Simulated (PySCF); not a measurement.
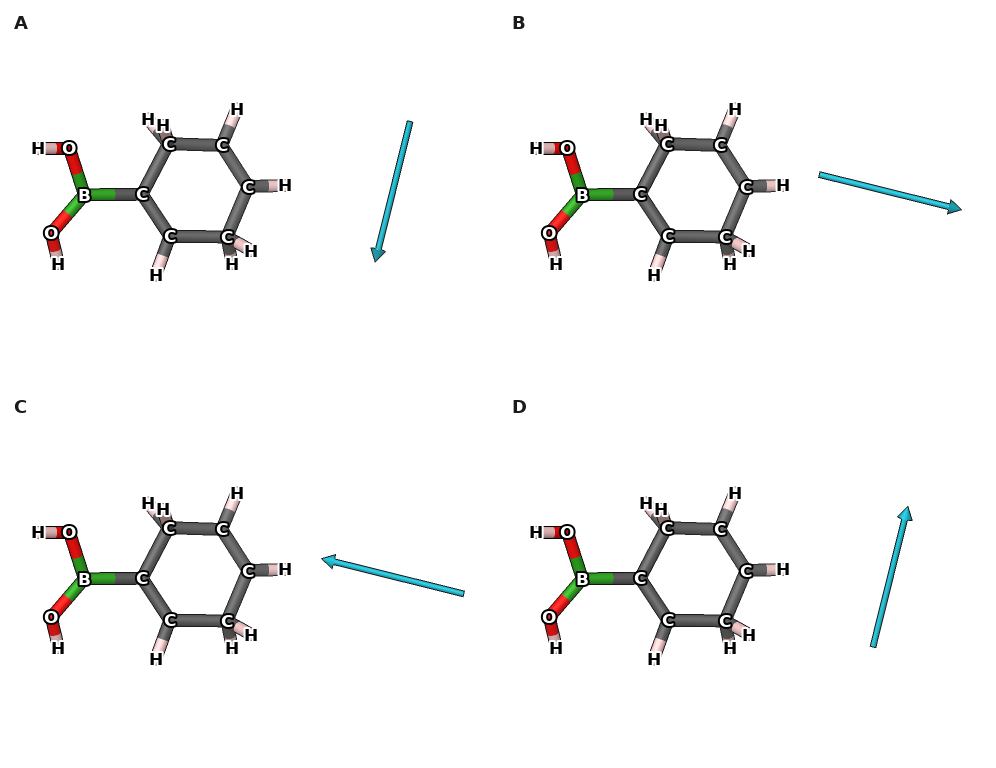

The same molecule four times, each with an arrow. Geometry: a frame of a GFN2-xTB molecular-dynamics simulation, not a minimum. Method: PBE0/pcSseg-1, gas phase (PySCF 2.14.0).

Which arrow points along the dipole moment, from the negative to the positive end?

A. The dipole moment is 1.59 D.

Time and hardware: the PBE0/pcSseg-1 NMR shielding run behind this (18 atoms in its input) needed 74 s of wall time on one thread (processor not recorded).
